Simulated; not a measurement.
C2H6BrGaS

Input

```
crystal:
  periodic: [false, false, false]
  atoms:
    - {symbol: C, position_ang: [-1.160232, 0.506860, 1.051048]}
    - {symbol: C, position_ang: [-0.245652, 0.980013, -0.071013]}
    - {symbol: Ga, position_ang: [0.903871, -0.426907, -0.808577]}
    - {symbol: S, position_ang: [0.890962, -2.504636, -0.090056]}
    - {symbol: Br, position_ang: [2.380967, 0.011385, -2.518976]}
    - {symbol: H, position_ang: [-1.836222, -0.284071, 0.717630]}
    - {symbol: H, position_ang: [-0.593526, 0.111405, 1.897319]}
    - {symbol: H, position_ang: [-1.778938, 1.326068, 1.428095]}
    - {symbol: H, position_ang: [-0.816613, 1.390736, -0.909304]}
    - {symbol: H, position_ang: [0.417088, 1.784425, 0.262312]}
    - {symbol: H, position_ang: [1.838284, -2.895289, -0.958479]}
basis:
  gaussian: {orbitals: def2-TZVPP}
hamiltonian: {xc: pbe0, dispersion: d4}
output: {orbitals: {seedname: orbitals}}
```

Launched as:

```sh
dft run in.yaml --threads 4 --pin off --events-out ev --progress --plain --max-ram 10444MiB
```

Geometry: PBE0-D4/def2-TZVP.

Method: RKS PBE0-D4/def2-TZVPP.

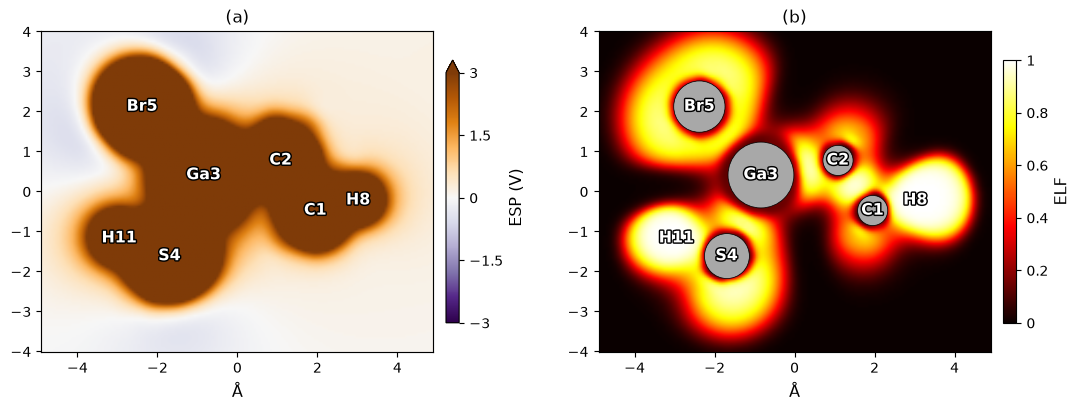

Figure 1. (a) electrostatic potential; (b) ELF on the plane of atoms C2, Ga3 and Br5. Grey discs cover the atomic cores in the ELF map.

What does the map show?

Atoms in the plane: C, Ga, S, Br and H.
C–C (1.52 Å): the ELF peaks at about 0.95 between the atoms, as expected for a shared electron pair.
C–Ga (1.96 Å): the ELF peaks at about 0.90 in the valence shell of C, 0.7 Å from its nucleus, and is about 0.55 at the midpoint.
Ga–S (2.20 Å): the ELF peaks at about 0.85 in the valence shell of S, 1.0 Å from its nucleus, and is about 0.70 at the midpoint.
Ga–Br (2.30 Å): the ELF peaks at about 0.75 in the valence shell of Br, 1.0 Å from its nucleus, and is about 0.65 at the midpoint.
C–H (1.09 Å): the ELF climbs to about 1 towards the hydrogen, as it does in any bond to H (a covalent bond by its length).
The ELF also peaks beside S4 and Br5, away from the bonds: lone-pair regions.
In this plane, outside the dense part of the molecule, the potential is most negative (−0.5 V) near Br5.

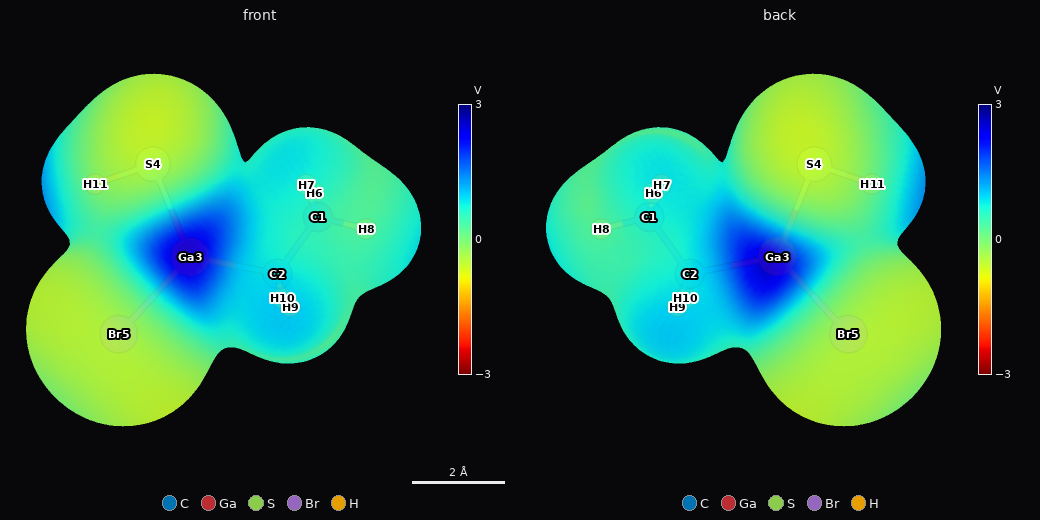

Figure 2. The electrostatic potential painted on the density surface at 0.002 e/bohr³, seen from the front and from behind; red is negative and blue positive.

Describe the electrostatic potential map.

The most negative region (about −0.6 V) lies over S4, the most positive (about +2.4 V) over Ga3.

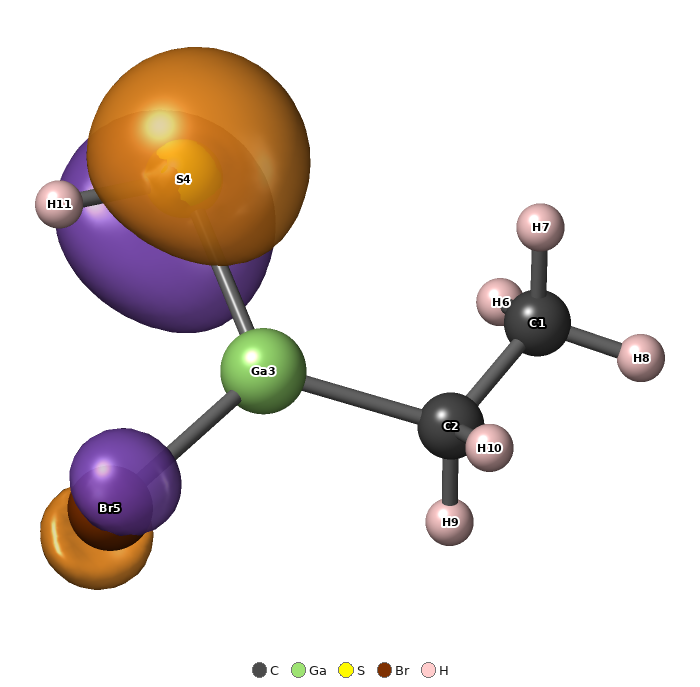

Figure 3. The HOMO at ±0.15 Å⁻³ᐟ² (orange and purple are the two phases), seen at a tilt.

What is the character of this orbital?

Its weight (Hirshfeld) is mainly on S4 (about 75 %), Br5 (about 10 %) and Ga3 (about 10 %); largely a lone pair of S4. Its energy is −7.76 eV.

Time and hardware: the PBE0-D4/def2-TZVPP single point behind this (11 atoms in its input) needed 7.5 s of wall time on 4 threads of Arm Neoverse V1. The host was shared, and the program was a development build.
